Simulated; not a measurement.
# What NaTaS3 (model cell, started as cubic perovskite with Ta in the octahedra) distorts into

Wanted: the energy along a soft mode of NaTaS3 (model cell, started as cubic perovskite with Ta in the octahedra) and the structure at the end.

Program: an electronic-structure code. Level of theory: DFT PBE, scalar-relativistic, plane waves, PAW; PAW set soft_1. Results are calculated unless marked as measured.

The structure was built from a prototype and need not be the compound's stable phase.

## 1. Set-up

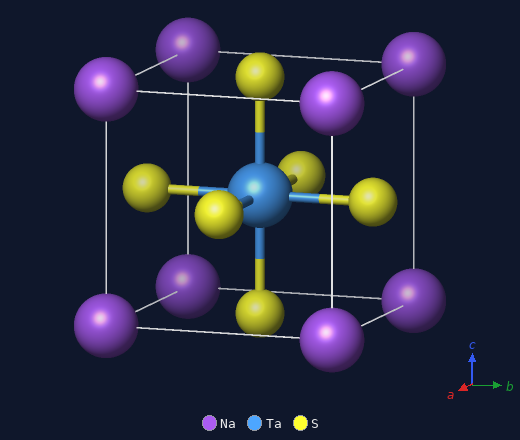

The cell as given, slightly off an axis (sodium purple, tantalum blue, sulfur yellow). Some periodic images of atoms are drawn too.

## 2. The dispersion

The cell comes from relaxations at this level that are not shown. Stability and thermal properties need the whole zone. Linear response on a 2×2×2 q mesh gives force constants as far as a supercell of that size would.

input.yaml reads:

```yaml
crystal:
  lattice:
    - [4.8341712185, 0.0, 0.0]
    - [0.0, 4.8341712185, 0.0]
    - [0.0, 0.0, 4.8341712185]
  atoms:
    - { symbol: Na, position: [0.0, 0.0, 0.0] }
    - { symbol: Ta, position: [0.5, 0.5, 0.5] }
    - { symbol: S, position: [0.5, 0.5, 0.0] }
    - { symbol: S, position: [0.5, 0.0, 0.5] }
    - { symbol: S, position: [0.0, 0.5, 0.5] }
kpoints:
  mp_grid: { grid: [8, 8, 8] }
hamiltonian:
  xc: pbe
  pseudopotentials: { kind: paw, paw: { folder: soft_1 } }
scf:
  occupations: { method: methfessel_paxton, width: 0.2 }
output:
  eigenvalues: true
phonons:
  method: dfpt
  qmesh: [2, 2, 2]
  temperatures: { t_max: 1000, t_step: 50 }
  qpath:
    path:
      - [[0.0, 0.0, 0.0], [0.0, 0.5, 0.0], [0.5, 0.5, 0.0], [0.0, 0.0, 0.0], [0.5, 0.5, 0.5], [0.0, 0.5, 0.0]]
      - [[0.5, 0.5, 0.5], [0.5, 0.5, 0.0]]
    npoints: 10
```

On the command line:

```bash
$ dft run input.yaml --threads 4 --pin off --max-ram 16384MiB --backend cpu --events-out ev --progress --plain --runs-dir out
```

Numbers of over 12 decimals in the logs are rounded to 6 here.

The program printed:

```text
Engine: dft, aarch64-unknown-linux-gnu
Pseudopotentials: kind: paw
Pseudopotential: Na, paw, valence charge 9, recommended cutoff 420 eV (normal), soft_1/Na.paw
Pseudopotential: Ta, paw, valence charge 13, recommended cutoff 420 eV (normal), soft_1/Ta.paw
Pseudopotential: S, paw, valence charge 6, recommended cutoff 420 eV (normal), soft_1/S.paw
Functional definition: PBE
  parameter kappa = 0.804
  parameter beta = 0.066725
  exchange = pbe_x(kappa = kappa, mu = beta*pi^2/3)
  correlation = pbe_c(beta = beta)
Crystal: 5 atoms, lattice volume = 112.971 Å³
Basis set: ecut = 420 eV, 2205 PW (Γ), exchange–correlation on 72×72×72 points (8 copies of the dense FFT grid, shifted against one another)
Bands: 25, of which v1, the nominal top of the filled ones, is band 20 counted from 1 (19 counted from 0)
Symmetry: 48 space group operations
k-points: 35 of 512
Non-local potential: Na, projectors of the file, l = 0: 3, l = 1: 2, l = 2: 1
Non-local potential: Ta, projectors of the file, l = 0: 3, l = 1: 2, l = 2: 2, l = 3: 1
Non-local potential: S, projectors of the file, l = 0: 2, l = 1: 2, l = 2: 1
PAW form: soft (Blöchl's): semilocal exchange-correlation on the pseudo side does not see the compensation charge
PAW one-centre angular grid: Na, 110 points (default); XC on 64 Gauss nodes
PAW one-centre angular grid: Ta, 590 points (default); XC on 64 Gauss nodes
PAW one-centre angular grid: S, 110 points (default); XC on 64 Gauss nodes
Initial density: superposition of atomic densities (chi_scale 0.1, normalization cell, long waves kept (reshape's long-wave potential 0.00 eV rms))
Initial wavefunctions: pseudopotential atomic-orbital guess
Functional: x = pbe(κ = 0.804, μ = 0.219515), c = pbe(β = 0.066725)
SCF iter   1: F=—  HF=-14130.505119 eV  |F-HF|=—  |Δ(HF+E_count)|=         —  Δρ=3.73e-2  dr2=1.08e0  ethr=3.10e-3  ⟨swp⟩=6.2  Hψ=4262  notcnv=0
preconditioner: auto → Kerker (q_TF=auto, 2.295 Å⁻¹)  [metal: Δε(μ)=0.115 eV  Ē_g=7.823 eV  σ=0.200 eV  W_gap=0.46  n_scr=26 (ndim 8)  ℏωp=17.1 eV  f_vac=0.000  D(μ)=1.11/eV (n_scr^D=6)]
SCF iter   2: F=—  HF=-14130.195179 eV  |F-HF|=—  |Δ(HF+E_count)|=   3.10e-1  S|Δr|=    0.00e0  Δρ=1.90e-2  dr2=3.47e-1  ethr=2.71e-3  ⟨swp⟩=2.0  Hψ=1536  notcnv=0  defer=11
SCF iter   3: F=—  HF=-14130.122754 eV  |F-HF|=—  |Δ(HF+E_count)|=   7.24e-2  S|Δr|=    0.00e0  Δρ=4.85e-3  dr2=3.42e-2  ethr=8.67e-4  ⟨swp⟩=2.0  Hψ=1202  notcnv=0  defer=11
SCF iter   4: F=—  HF=-14130.127706 eV  |F-HF|=—  |Δ(HF+E_count)|=   4.95e-3  S|Δr|=    0.00e0  Δρ=1.45e-3  dr2=2.61e-3  ethr=8.56e-5  ⟨swp⟩=2.1  Hψ=1323  notcnv=0  defer=11
SCF iter   5: F=—  HF=-14130.130388 eV  |F-HF|=—  |Δ(HF+E_count)|=   2.68e-3  S|Δr|=    0.00e0  Δρ=3.57e-4  dr2=4.96e-4  ethr=6.53e-6  ⟨swp⟩=2.1  Hψ=1162  notcnv=0  defer=11
SCF iter   6: F=—  HF=-14130.130582 eV  |F-HF|=—  |Δ(HF+E_count)|=   1.94e-4  S|Δr|=    0.00e0  Δρ=1.38e-4  dr2=5.36e-5  ethr=1.24e-6  ⟨swp⟩=2.1  Hψ=1180  notcnv=0  defer=11
SCF iter   7: F=—  HF=-14130.130588 eV  |F-HF|=—  |Δ(HF+E_count)|=   6.01e-6  S|Δr|=    0.00e0  Δρ=6.02e-5  dr2=1.11e-5  ethr=1.34e-7  ⟨swp⟩=2.6  Hψ=1419  notcnv=0  defer=11
SCF iter   8: F=—  HF=-14130.130585 eV  |F-HF|=—  |Δ(HF+E_count)|=   3.25e-6  S|Δr|=    0.00e0  Δρ=1.43e-5  dr2=4.93e-7  ethr=2.77e-8  ⟨swp⟩=2.1  Hψ=1175  notcnv=0  defer=11
SCF iter   9: F=—  HF=-14130.130584 eV  |F-HF|=—  |Δ(HF+E_count)|=   4.51e-7  S|Δr|=    0.00e0  Δρ=4.53e-6  dr2=3.68e-8  ethr=1.23e-9  ⟨swp⟩=2.3  Hψ=1363  notcnv=0  defer=18
SCF iter  10: F=—  HF=-14130.130585 eV  |F-HF|=—  |Δ(HF+E_count)|=   6.46e-8  S|Δr|=    0.00e0  Δρ=1.05e-6  dr2=1.52e-9  ethr=9.21e-11  ⟨swp⟩=2.1  Hψ=1286  notcnv=0  defer=18
SCF iter  11: F=—  HF=-14130.130585 eV  |F-HF|=—  |Δ(HF+E_count)|=   2.80e-9  S|Δr|=    0.00e0  Δρ=1.45e-7  dr2=2.15e-11  ethr=3.80e-12  ⟨swp⟩=2.0  Hψ=1256  notcnv=0  defer=18
SCF iter  12: F=-14130.130585 eV  HF=-14130.130585 eV  |F-HF|=9.09e-12  |Δ(HF+E_count)|=  4.55e-11  S|Δr|=    0.00e0  Δρ=3.93e-8  dr2=1.36e-12  ethr=1.00e-12  ⟨swp⟩=10.8  Hψ=4685  notcnv=0
the search or the solves at the SCF's close seem to have found levels that the self-consistency loop had missed (the run counts 1). By its estimate they hold under 1e-12 electrons; where the run keeps them, the occupations were computed again with them
SCF 1 converged in 12 iterations: F = -14130.130585 eV  dr2 = 1.36e-12
  greatest PAW one-centre occupation: 0.999 electrons in one spin orbital (limit 2), on the Na atom at site 0 (counted from 0), in its partial waves of l = 0
Initial density: read from a saved state, or passed on in memory by an earlier SCF of this step, an earlier step, the calling program or the single point that the run made first
iter 1 solved again at ethr=1.78e-6 eV; its pass at ethr=3.10e-3 eV (dr2=7.12e-4 eV) is discarded
SCF iter   1: F=—  HF=-14130.130586 eV  |F-HF|=—  |Δ(HF+E_count)|=         —  Δρ=1.39e-6  dr2=1.59e-9  ethr=1.78e-6  ⟨swp⟩=3.1  Hψ=6642  notcnv=0
eigensolver tolerance schedule: the retry pair's looser diagonalisation over-reported the residual by 449049.79 of it (diagonalisation noise at an unbounded share of the residual, at the tolerance the schedule requests for it); recorded, not acted on — ethr = c·dr2/N_el stays at c = 1.0e-1
preconditioner: auto → LDOS  [metal: Δε(μ)=0.118 eV  Ē_g=7.767 eV  σ=0.200 eV  W_gap=0.47  n_scr=26 (ndim 8)  ℏωp=17.1 eV  f_vac=0.030  D(μ)=1.23/eV (n_scr^D=6)  β→1.0]
SCF iter   2: F=—  HF=-14130.130585 eV  |F-HF|=—  |Δ(HF+E_count)|=   1.80e-6  S|Δr|=    0.00e0  Δρ=1.80e-6  dr2=4.62e-9  ethr=3.97e-12  ⟨swp⟩=5.1  Hψ=2895  notcnv=0
SCF iter   3: F=—  HF=-14130.130585 eV  |F-HF|=—  |Δ(HF+E_count)|=   1.06e-9  S|Δr|=    0.00e0  Δρ=9.10e-7  dr2=8.35e-10  ethr=3.97e-12  ⟨swp⟩=2.0  Hψ=1531  notcnv=0
SCF iter   4: F=—  HF=-14130.130585 eV  |F-HF|=—  |Δ(HF+E_count)|=  7.82e-11  S|Δr|=    0.00e0  Δρ=6.07e-7  dr2=3.11e-10  ethr=2.09e-12  ⟨swp⟩=1.9  Hψ=916  notcnv=0
SCF iter   5: F=—  HF=-14130.130585 eV  |F-HF|=—  |Δ(HF+E_count)|=  3.46e-11  S|Δr|=    0.00e0  Δρ=3.99e-7  dr2=1.30e-10  ethr=1.00e-12  ⟨swp⟩=1.0  Hψ=875  notcnv=0
SCF iter   6: F=—  HF=-14130.130585 eV  |F-HF|=—  |Δ(HF+E_count)|=  9.09e-12  S|Δr|=    0.00e0  Δρ=2.53e-7  dr2=5.27e-11  ethr=1.00e-12  ⟨swp⟩=1.0  Hψ=875  notcnv=0
SCF iter   7: F=-14130.130585 eV  HF=-14130.130585 eV  |F-HF|=5.46e-12  |Δ(HF+E_count)|=  7.28e-12  S|Δr|=    0.00e0  Δρ=9.97e-8  dr2=8.11e-12  ethr=1.00e-12  ⟨swp⟩=2.1  Hψ=2149  notcnv=0
SCF 2 converged in 7 iterations: F = -14130.130585 eV  dr2 = 8.11e-12
phonons: the bands overlap, so this run is a metal and interpolates without the dipole-dipole term. If the crystal is really an insulator or semiconductor, its LO-TO splitting is missing
NSCF: frozen V_eff on 35 k-points
WARN: eigensolver did not converge in 13 slots of this pass, the one above among them; of largest residual over every band (k=11): 1 band(s) unlocked (lowest unlocked band 24, counted from 0; max residual 1.28e-3 eV among the unlocked bands, 1.28e-3 eV over every band); of lowest unlocked band (k=0): band 24
NSCF: frozen V_eff on 125 k-points
DFPT response loops at q = (0, 0, 0) (fractional): preconditioner auto → Kerker (q_TF=auto, 2.295 Å⁻¹) (partly filled bands, converged f_vac=0.030); β = 1.00, the filter's whole step (`scf.mixing.beta` (0.50) is not read by the response loops under this deck's `scf.mixing.preconditioner`; to damp them name `kerker` or `kerker_dos`, under which they read `scf.mixing.beta`, and type it under 1.00, their step now; both keys bind the ground state too); Broyden in place of MSR1
NSCF: frozen V_eff on 250 k-points
DFPT response loops at q = (0, 0, -0.5) (fractional): mixed as the last ones told, above
NSCF: frozen V_eff on 250 k-points
DFPT response loops at q = (0, -0.5, -0.5) (fractional): mixed as the last ones told, above
NSCF: frozen V_eff on 250 k-points
DFPT response loops at q = (-0.5, -0.5, -0.5) (fractional): mixed as the last ones told, above
SCF converged after 12 iterations
Stability not checked: this state was not tested for a lower state beside it, because cold or Methfessel-Paxton smearing, or corrected tetrahedra, fill the levels in a way that the test cannot read (fill_not_monotonic; see scf.lower_state_search)
Free energy (F): -14130.130585 eV
Harris-Foulkes:  -14130.130585 eV  (|F-HF|=9.09e-12)
Internal energy: -14130.136879 eV  (E = F + TS)
E sigma→0 (E₀):  -14130.132158 eV
Entropy (-TS):   0.006294 eV (1.259 meV/atom)
Fermi energy:    6.270319 eV
Step filling:    the computed levels leave a gap of 0.1177 eV = 0.6 smearing widths at the electron count; against every level under it full and every level over it empty, smearing changes F+E_penalty+E_count by +4.331 meV and its σ→0 estimate by +2.758 meV
--- Per-component energies (eV) ---
  E_band       = -476.856021
  E_kinetic    = 819.975954
  E_local      = -2982.133698  (includes V_loc(G=0)·N_el)
  E_nonlocal   = 370.341429
  E_hartree    = 1036.664397
  E_xc         = -624.027525
  E_vxc        = -527.962945  (∫ρ·V_xc dr)
  E_paw        = -10423.290732  (= ΣΔE_a)
  E_vpaw       = -230.405653  (= ΣTr[D̂ρ^β])
  E_aug_tail   = 0.000102  (compensation charges beyond the density's cutoff)
  E_ewald      = -2327.666806
  E_smearing   = 0.006294  (= −TS)
  E_closure    = 0.000000  (closes the sum)
  Σ components = -14130.130585   (vs F -14130.130585, Δ=0.00e0)
--- Band table (eV; the first three rows and the last of 35) ---
  k-point 0: bands = [... 16 lower, 5.0101, 5.5563, 5.5563, 5.5563, 5.6902, 5.6902, 5.6902, 8.1632, ... 1 higher]
  k-point 1: bands = [... 16 lower, 4.9384, 5.0039, 5.3839, 5.3839, 5.6982, 6.4487, 6.4487, 8.1700, ... 1 higher]
  k-point 2: bands = [... 16 lower, 4.2261, 4.7758, 5.3758, 5.3758, 5.7177, 7.4008, 7.4008, 8.1841, ... 1 higher]
  k-point 34: bands = [... 16 lower, 1.6717, 6.3422, 6.3422, 6.3422, 9.0123, 9.0429, 9.0429, 9.0429, ... 1 higher]
--- Phonons (Γ-DFPT): 4 representative perturbations + reference (Σ response iterations 12) ---
  ASR residual: 2.310e-5 → 0.000e0 eV/Å²; symmetrization residual: 6.220e-6 eV/Å²
  ASR residual per site (eV/Å²): 1.68e-5 1.39e-5 2.31e-5 2.31e-5 2.31e-5
  Γ frequencies (cm⁻¹): -41.34 -41.34 -41.34 -31.79 -31.79 -31.79 0.00 0.00 0.00 91.24 91.24 91.24 330.66 330.66 330.66
--- Phonons (arbitrary-q DFPT): 4 irreducible q on the 2×2×2 mesh ---
  q = [0.0000, 0.0000, 0.0000] (star 1, of the zone-centre solve; hermiticity 1.22e-6, symmetrization 3.36e-13): -41.34 -41.34 -41.34 -31.79 -31.79 -31.79 0.00 0.00 0.00 91.24 91.24 91.24 330.66 330.66 330.66
  q = [0.0000, 0.0000, -0.5000] (star 3, 9 solved perturbations in 975 linear systems a pass and spin channel, the states on 125 of 512 k-point pairs; hermiticity 5.06e-7, symmetrization 5.37e-13): -33.47 -33.47 -29.49 -29.49 42.72 65.09 65.09 117.27 123.83 141.25 141.25 193.97 324.90 324.90 432.52
  q = [0.0000, -0.5000, -0.5000] (star 3, 9 solved perturbations in 975 linear systems a pass and spin channel, the states on 125 of 512 k-point pairs; hermiticity 5.93e-7, symmetrization 5.70e-14): -108.35 -36.93 -25.89 -22.18 -22.18 123.50 123.50 139.10 139.10 175.87 182.63 182.63 208.09 318.98 467.47
  q = [-0.5000, -0.5000, -0.5000] (star 1, 4 solved perturbations in 350 linear systems a pass and spin channel, the states on 125 of 512 k-point pairs; hermiticity 6.42e-7, symmetrization 1.63e-13): -142.96 -142.96 -108.60 -108.60 -108.60 -19.21 -19.21 -19.21 166.54 166.54 166.54 205.01 205.01 205.01 493.02
  sum rule: each row above includes the acoustic sum rule's correction from the zone centre's row sums; it moved no ω² by more than (0.45 cm⁻¹)²
  mesh force constants: q→R imaginary residual 2.89e-18; ASR residual 2.310e-5 → 0.000e0 eV/Å²; symmetrization residual 1.243e-14 eV/Å²
  interpolated dispersion: 62 rows × 15 modes
  density of states and harmonic sums: on the 14×14×14 q-mesh, interpolated from the force constants of a 2×2×2 supercell (no non-analytic term)
  largest difference from the sums on the solved wave vectors: F 3.50e-1 eV, S 4.69e-4 and C_V 1.21e-4 eV/K
  zero-point energy: 0.118427 eV/cell   skipped modes (ω ≤ 0): 528, of them read as no rigid motion or as one in doubt: 525 (4.121e0 modes/cell left out, lowest -142.96 cm⁻¹)   left out of the sums: 2.75e-1 of the cell's modes: C_V's classical limit lies that fraction below 3 k_B per atom; for a crystal, a wire or a layer, F and S can be off by more, and a phonons.interpolated_qmesh denser along its periods is the remedy for the sampling
```

Wall time 3.6 min (4 threads of Arm Neoverse V1, shared host); peak memory 1.1 GiB; 14 min of CPU time.

This step gave:

```
volume per atom                                         : 22.59 Å³
gap on the k-mesh                                       : 0 eV
sum-rule residual before enforcement                    : 2.31e-5 eV/Å²
lowest frequency on the path                            : -143.0 cm⁻¹
point group                                             : m-3m
highest frequency on the path or at a solved wavevector : 493.0 cm⁻¹
highest optical mode at the zone centre (no LO-TO term) : 330.7 cm⁻¹
lowest optical zone-centre mode                         : -41.34 cm⁻¹
lowest mode on the q mesh (acoustic modes at Γ apart)   : -143.0 cm⁻¹
```

Frequencies (cm⁻¹) solved at each irreducible wavevector; negative means imaginary. Frequencies by wavevector, by row:

```
q in reciprocal lattice units  star  mode 1  mode 2  mode 3  mode 4  mode 13  mode 14  mode 15
                        0 0 0     1   -41.3   -41.3   -41.3   -31.8    330.7    330.7    330.7
                     0 0 -0.5     3   -33.5   -33.5   -29.5   -29.5    324.9    324.9    432.5
                  0 -0.5 -0.5     3  -108.3   -36.9   -25.9   -22.2    208.1      319    467.5
               -0.5 -0.5 -0.5     1    -143    -143  -108.6  -108.6      205      205      493
```

Interpolated from a 2×2×2 q mesh. Phonon branches along the path, in cm⁻¹:

```
    point  branch 1  branch 2  branch 3  branch 4  branch 12  branch 13  branch 14  branch 15
        Γ       -41       -41       -41       -32         91        331        331        331
        X       -34       -34       -30       -30        194        325        325        432
        M      -108       -37       -26       -22        183        208        319        468
        Γ       -41       -41       -41       -32         91        331        331        331
        R      -143      -143      -109      -109        205        205        205        493
        X       -34       -34       -30       -30        194        325        325        432
jump to R      -143      -143      -109      -109        205        205        205        493
        M      -108       -37       -26       -22        183        208        319        468
```

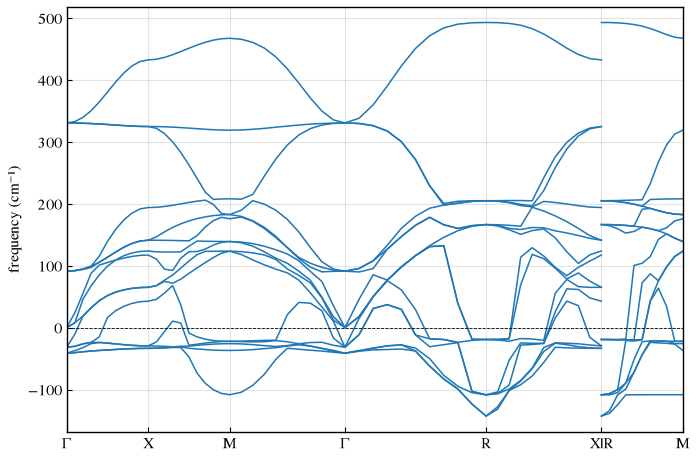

Phonon branches along the path.

Symmetry leaves 4 wavevectors to solve. The lowest mode among them, the acoustic zeros apart, lies at q = (-0.5, -0.5, -0.5) and is imaginary, 143.0i cm⁻¹, so the energy falls along it.

## 3. The mode frozen in, largest atomic shift 0 Å

The mode followed lies at q = (-0.5, -0.5, -0.5) with frequency 143.0i cm⁻¹ and is 2-fold degenerate, the softest among the wavevectors solved. At small amplitude the distorted cell has space group no. 139 by a symmetry search on the positions. The undistorted cell that holds it gives the zero of energy on the same k mesh.

System of this step: NaTaS3 (model cell, started as cubic perovskite with Ta in the octahedra). The structure is cubic, space group Pm-3m (No. 221). Conventional cell: a = 4.834 Å, b = 4.834 Å, c = 4.834 Å, α = 90.00°, β = 90.00°, γ = 90.00°. Na has 12 S at 3.42 Å nearest. Nearest to Ta lie 6 S at 2.42 Å. Nearest to S lie 2 Ta at 2.42 Å and 4 Na at 3.42 Å. Farther neighbours and most contacts between anions are not listed.

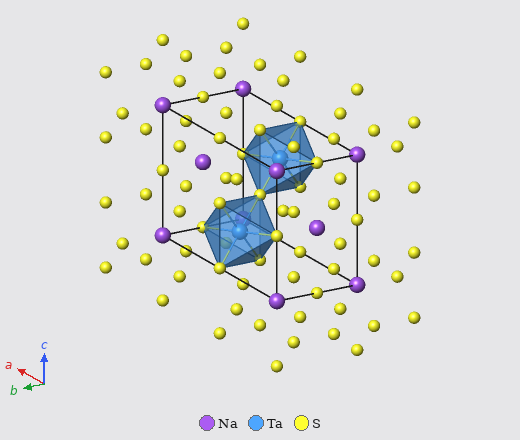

The cell of this step (sodium purple, tantalum blue, sulfur yellow). Some periodic images of atoms are drawn too.

input.yaml, the sections that differ from step 2:

```yaml
crystal:
  lattice:
    - [4.8341712185, 4.8341712185, 0.0]
    - [4.8341712185, 0.0, 4.8341712185]
    - [4.8341712185, 0.0, -4.8341712185]
  atoms:
    - { symbol: Na, position: [0.0, 0.0, 0.0] }
    - { symbol: Na, position: [0.0, 0.5, 0.5] }
    - { symbol: Ta, position: [0.5, 0.25, 0.75] }
    - { symbol: Ta, position: [0.5, 0.75, 0.25] }
    - { symbol: S, position: [0.5, 0.0, 0.0] }
    - { symbol: S, position: [0.5, 0.5, 0.5] }
    - { symbol: S, position: [0.0, 0.5, 0.0] }
    - { symbol: S, position: [0.0, 0.0, 0.5] }
    - { symbol: S, position: [0.5, 0.0, 0.5] }
    - { symbol: S, position: [0.5, 0.5, 0.0] }
output:
  forces: true
  stress: true
  eigenvalues: true
# kpoints, hamiltonian, scf: as in step 2
# phonons: removed
```

The program printed:

```text
[...]
Crystal: 10 atoms, lattice volume = 225.942 Å³
Basis set: ecut = 420 eV, 4477 PW (Γ), exchange–correlation on 96×96×96 points (8 copies of the dense FFT grid, shifted against one another)
Bands: 50, of which v1, the nominal top of the filled ones, is band 40 counted from 1 (39 counted from 0)
Symmetry: 96 space group operations
[...]
k-points: 29 of 512
[...]
k-point 0: bands = [... 36 lower, 5.5507, 5.7241, 5.7241, 5.7241, 6.3279, 6.3279, 6.3279, 8.1995, ... 6 higher]
  k-point 1: bands = [... 36 lower, 5.3628, 6.1478, 6.1543, 6.1543, 6.2148, 6.2148, 6.2623, 8.4692, ... 6 higher]
  k-point 2: bands = [... 36 lower, 5.1689, 5.9272, 5.9272, 6.0848, 6.5826, 6.7411, 6.7411, 8.4640, ... 6 higher]
  k-point 28: bands = [... 36 lower, 4.5295, 4.5295, 5.5577, 5.5577, 7.4488, 7.4488, 8.5815, 8.5815, ... 6 higher]
[key lines of the parts left out:]
SCF converged after 9 iterations
Free energy (F): -28260.253658 eV
Fermi energy:    6.213875 eV
P = ⅓ Tr σ = -0.0812 GPa (-0.812 kbar)
```

It took 6 s on 4 threads; peak memory 0.71 GiB.

This step gave:

| Item | Value |
| --- | --- |
| pressure | -0.08120 GPa |
| gap on the k-mesh | 0.01873 eV |
| energy from the undistorted cell | 0 meV/atom |

The run ends at a pressure of -0.08 GPa.

(Part 1 of 3 ends here.)

[Logs are printed without paths, hosts, clocks, repeated set-up lines and the standing remarks that a program may print on its own settings, such as how far it seeks lower states.]

[Hosts, paths, dates, database ids (printed as entryN), source tags and the programs' standing remarks are cut or masked in the printed files.]
